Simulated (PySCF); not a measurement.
## NMR shielding calculation, with input and output: C$_{6}$H$_{9}$NSi

System: C$_{6}$H$_{9}$NSi.
Method: GIAO LC-wPBE/3-21G NMR shielding, non-relativistic, gas phase (PySCF 2.14.0).

The geometry comes from this level: GFN2-xTB. Figures and captions count atoms from 1; the log counts them from 0 in places.

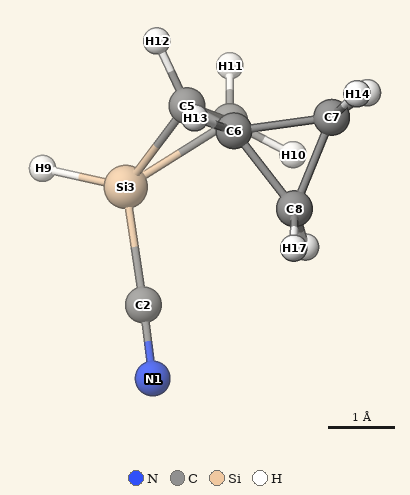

**Figure 1.** The structure (ball-and-stick view, seen at a tilt; atoms are numbered from 1 in the order of the input).

**Input file**
```
{"job": {"kind": "nmr", "xc": "LC-wPBE", "basis": "3-21G", "pop": false}, "charge": 0, "multiplicity": 1}
N      2.413962     0.506985    -2.287883
C      2.127091    -0.130150    -1.378703
Si     1.708061    -1.179507     0.084849
C     -0.106652    -1.664131     0.208561
C      0.294545    -0.545516     1.181677
C     -0.306220     0.818345     1.064226
C     -1.758578     0.996623     0.717534
C     -0.697338     1.407827    -0.256249
H      2.808094    -1.994312     0.559255
H     -0.791744    -1.395391    -0.583128
H     -0.383078    -2.604513     0.665178
H      0.327979    -0.871435     2.218262
H      0.097223     1.512197     1.794424
H     -2.320318     1.764589     1.227510
H     -2.337217     0.112474     0.497094
H     -0.559629     0.816905    -1.148654
H     -0.523178     2.461040    -0.414188
```

The first line tells a small driver script what to run in PySCF; the rest is the geometry in Å.

Launch command:
```bash
OMP_NUM_THREADS=1 python <driver script> task.json out
```

**Output**
```
coarse grid: 14784 points
cycle   1  E = -574.6840005890  dE =  1.316e+00  |g| = 4.810e-01  |ddm| = 4.091e+00
cycle   2  E = -574.6731007085  dE =  1.090e-02  |g| = 6.413e-01  |ddm| = 8.779e-01
cycle   3  E = -574.7566416387  dE = -8.354e-02  |g| = 4.531e-02  |ddm| = 4.258e-01
cycle   4  E = -574.7575409511  dE = -8.993e-04  |g| = 1.739e-02  |ddm| = 9.745e-02
cycle   5  E = -574.7576336314  dE = -9.268e-05  |g| = 4.289e-03  |ddm| = 3.054e-02
cycle   6  E = -574.7576398076  dE = -6.176e-06  |g| = 1.374e-03  |ddm| = 8.454e-03
final grid: 138520 points
cycle   7  E = -574.7900161990  dE = -5.480e-05  |g| = 5.169e-03  |ddm| = 2.159e-02
cycle   8  E = -574.7900208673  dE = -4.668e-06  |g| = 3.774e-03  |ddm| = 1.010e-02
cycle   9  E = -574.7900241915  dE = -3.324e-06  |g| = 4.733e-04  |ddm| = 4.407e-03
cycle  10  E = -574.7900242320  dE = -4.051e-08  |g| = 4.049e-04  |ddm| = 8.544e-04
cycle  11  E = -574.7900242602  dE = -2.828e-08  |g| = 1.074e-04  |ddm| = 3.804e-04
cycle  12  E = -574.7900242632  dE = -2.947e-09  |g| = 1.879e-05  |ddm| = 1.352e-04
cycle  13  E = -574.7900242635  dE = -2.715e-10  |g| = 8.607e-06  |ddm| = 6.240e-05
```

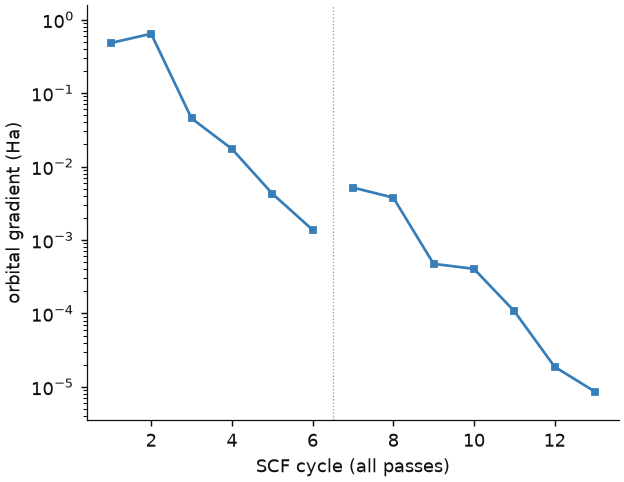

**Figure 2.** Convergence of the self-consistent field: orbital gradient against the SCF cycle. The dotted line marks the change from a coarse to the final integration grid. The first 6 cycles use a coarse grid, the final grid takes over at cycle 7, and the field converges after 13 cycles in all.

```
converged SCF energy = -574.7900242635

GIAO shielding tensors (ppm)
atom      isotropic    diamagn.    paramagn.     s11        s22        s33       span
  0 N      -38.546     338.732    -377.278   -219.791   -216.542    320.696    540.487
  1 C       99.528     262.465    -162.937      4.572      5.919    288.095    283.524
  2 Si     608.445     877.499    -269.054    532.016    550.303    743.018    211.002
  3 C      214.548     252.687     -38.139    197.132    216.241    230.271     33.139
  4 C      201.410     246.217     -44.807    176.667    196.035    231.528     54.860
  5 C      202.602     240.822     -38.219    177.000    195.470    235.337     58.337
  6 C      205.132     255.672     -50.540    184.069    204.474    226.853     42.784
  7 C      208.500     247.842     -39.342    187.907    209.130    228.465     40.558
  8 H       30.113      28.701       1.412     23.967     27.973     38.398     14.431
  9 H       32.301      30.174       2.127     26.364     31.578     38.961     12.597
 10 H       32.240      31.282       0.958     25.947     26.956     43.817     17.870
 11 H       31.529      31.655      -0.126     24.481     28.667     41.440     16.959
 12 H       31.945      32.107      -0.162     24.108     29.098     42.629     18.521
 13 H       32.345      33.844      -1.499     26.149     27.241     43.645     17.497
 14 H       32.455      31.320       1.135     25.515     31.808     40.043     14.529
 15 H       32.463      30.889       1.574     26.497     31.757     39.134     12.637
 16 H       32.376      32.937      -0.560     26.218     27.695     43.216     16.999
```

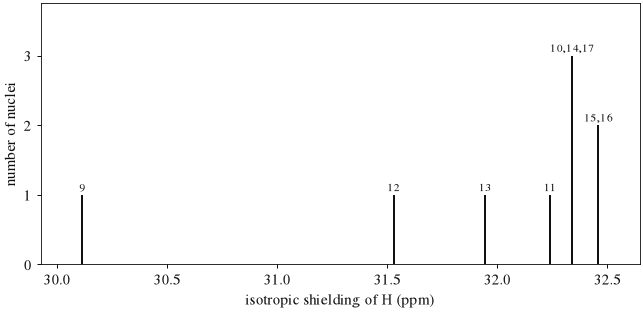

**Figure 3.** Isotropic shieldings of the hydrogen nuclei in this fixed geometry, labelled by atom number; shielding grows to the right, so chemical shift grows to the left. The least shielded is H9 (30.1 ppm), the most shielded H16 (32.5 ppm).

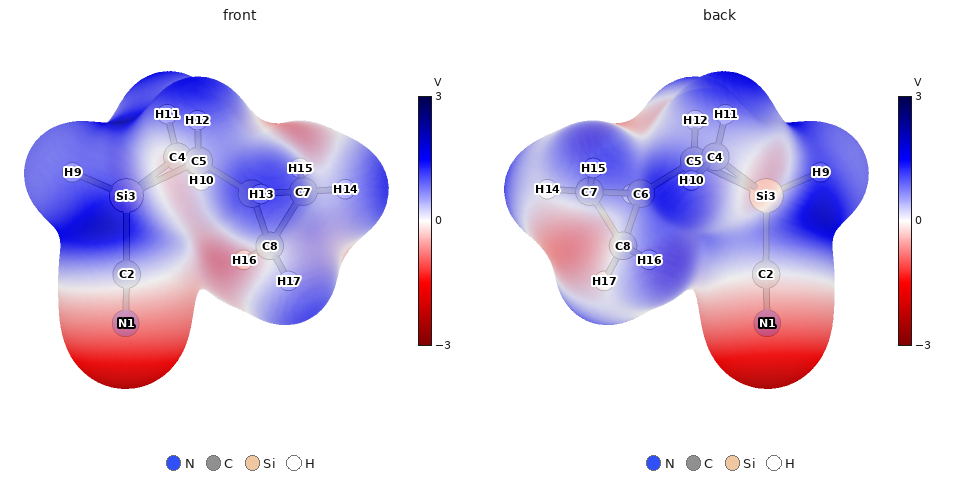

**Figure 4.** The molecular electrostatic potential painted on the density surface at 0.004 e/bohr³, seen face on and from behind; red is negative and blue positive. A positive charge is drawn to the negative regions and a negative charge to the positive ones. Its dipole moment is 3.43 D.

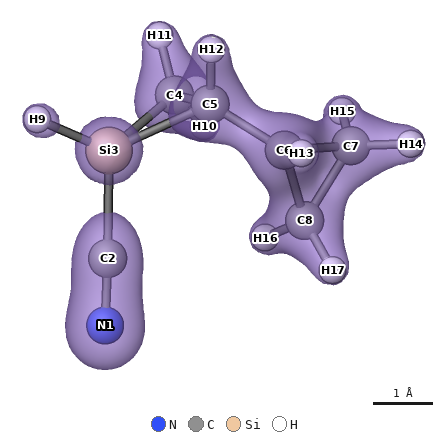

**Figure 5.** Isosurface of the total electron density at 1 e/Å³ (purple), seen at a tilt. At this value the surface falls into four separate pieces. It is pinched off along the C–Si (1.85 Å) contacts. On the grid the lowest density along these lines, outside the cores, is 3.2 e/Å³ (C–N, 1.15 Å), 1.6 e/Å³ (C–C, 1.49 Å), 0.61 e/Å³ (C–Si, 1.85 Å) and 1.8 e/Å³ (C–H, 1.08 Å).

**Summary**

- outcome: converged
- total energy: −574.790024 hartree
- HOMO: −9.39 eV
- LUMO: 1.93 eV
- dipole moment: 3.43 D
- isotropic shielding, N: −38.5 ppm
- isotropic shielding, C: 99.5 to 214.5 ppm
- isotropic shielding, Si: 608.4 ppm
- isotropic shielding, H: 30.1 to 32.5 ppm
- hardware: 1 CPU thread, shared host
- wall time: 24 s
- peak memory: 0.53 GiB

**Remarks**

Settings chosen away from the usual ones: LC-wPBE/3-21G.

Hardware used: one thread of Arm Neoverse V1. The machine was shared with other jobs.
